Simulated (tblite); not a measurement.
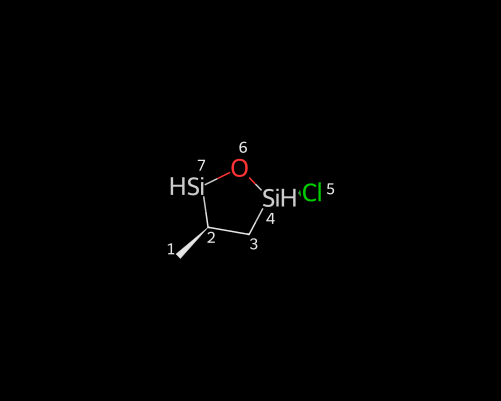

A structural formula, with wedges where it has stereocentres; small numbers name the atoms. The configuration is that of a computed structure (GFN2-xTB).

> Give the R/S and E/Z labels.

C2: R; Si4: R.

> Give a SMILES with the stereochemistry.

C[C@@H]1C[Si@@H](Cl)O[SiH]1

The GFN2-xTB harmonic vibrations run behind this (15 atoms in its input) took 0.65 s on one thread of Arm Neoverse V1, with a peak memory of 0.17 GiB. The host was shared with other jobs, which can slow a run.
